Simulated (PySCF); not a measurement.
## Electronic structure of C$_{6}$H$_{10}$FO (doublet) in real space

Input

```
{"job": {"kind": "epr", "basis": "pcH-1"}, "charge": 0, "multiplicity": 2}
C     -1.410875    -1.546157     0.941218
C     -1.054563    -0.193335     0.774349
O     -1.265180     0.679561     1.617896
C     -0.300299     0.197731    -0.511411
C     -1.049432     1.336013    -1.198904
F     -0.276007    -0.884969    -1.385476
C      1.143321     0.575115    -0.165858
C      1.893531    -0.570223     0.505230
H     -1.194762    -2.280497     0.187812
H     -1.803010    -1.868408     1.890017
H     -0.496419     1.672930    -2.072270
H     -2.031390     0.991608    -1.516738
H     -1.170180     2.158125    -0.499634
H      1.108509     1.441559     0.495238
H      1.654404     0.859111    -1.088345
H      1.909035    -1.443773    -0.142350
H      2.918404    -0.274013     0.712706
H      1.416154    -0.844062     1.444865
```

Run with:

```sh
OMP_NUM_THREADS=1 python probes_run.py task.json out
```

Geometry: GFN2-xTB.

The calculation used UKS B3LYP, pcH-1 on C F H O, non-relativistic, mean-field spin-orbit, GIAO (PySCF).

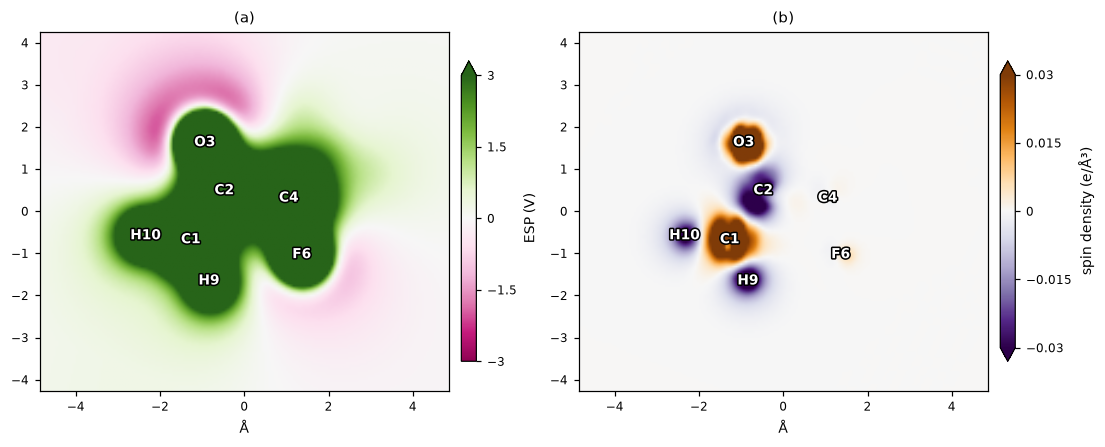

Figure 1. (a) electrostatic potential; (b) spin density on the plane of atoms C1, C2 and C4.

Question: What do the fields say about this system?

Answer:
- Atoms in the plane: C, O, F and H.
- The unpaired spin (1 electron) lies mostly on C1 (about 0.6) and O3 (about 0.3), in electrons by Hirshfeld's partition.
- In this plane, outside the dense part of the molecule, the potential is most negative (−2.0 V) near O3.

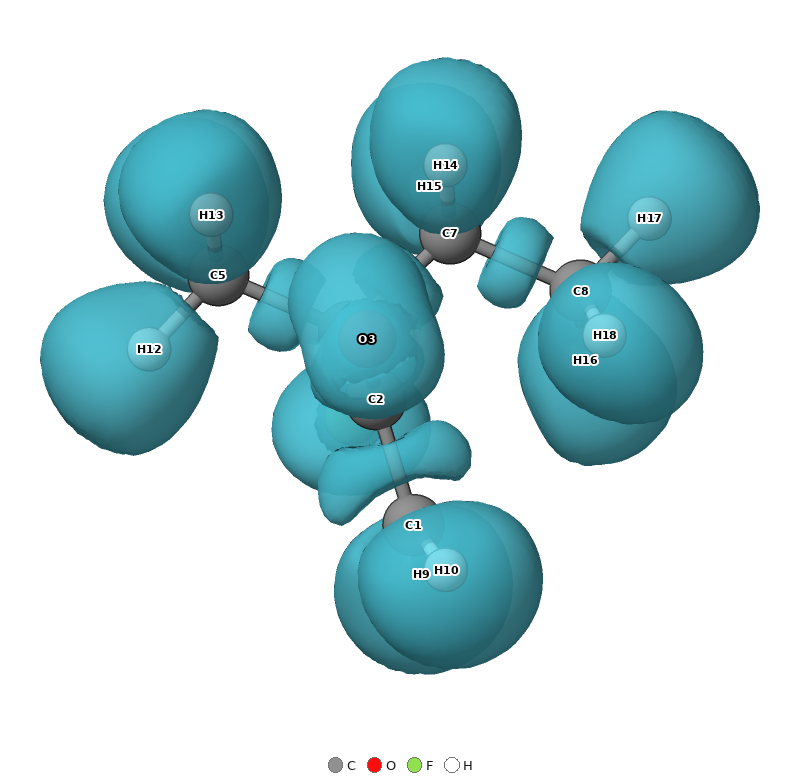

Figure 2. Isosurface of the ELF at 0.75 (cyan), seen at a tilt. Only the valence region is drawn (cores and ρ < 0.01 e/Å³ removed).

Question: Where are the electrons localised?

Answer: The surface consists of five regions between bonded C–C atoms (shared pairs), ten regions around hydrogen nuclei, one region on F in which the atom's valence shell and bonds are merged and one region on O in which the atom's valence shell and bonds are merged.


C–O (1.23 Å): the ELF peaks at about 0.85 between the atoms; a short, strongly polar bond. C–F (1.39 Å): the ELF peaks at about 0.80 between the atoms, as expected for a polar covalent bond.

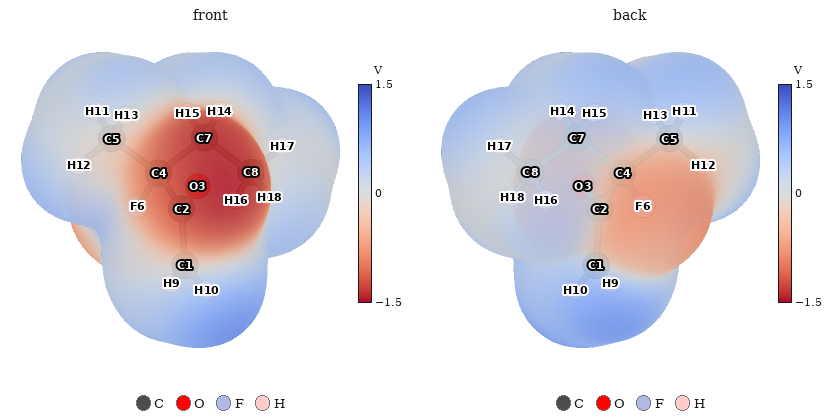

Figure 3. The molecular electrostatic potential painted on the density surface at 0.001 e/bohr³, seen from the front and from behind; red is negative and blue positive.

Question: Which sites attract a positive test charge, and which a negative one?

Answer: A positive charge is drawn to the negative regions and a negative charge to the positive ones. The most negative region (about −1.4 V, or −32 kcal/mol for a unit charge) lies over O3, the most positive (about +0.9 V, or +21 kcal/mol for a unit charge) over H9 and H10. O3 is a likely acceptor of a hydrogen bond.

Time and hardware: the PySCF run behind this (18 atoms in its input) needed 1.7 min of wall time on one thread of Arm Neoverse V1, with a peak memory of 1.1 GiB. The host was shared with other jobs, which can slow a run.
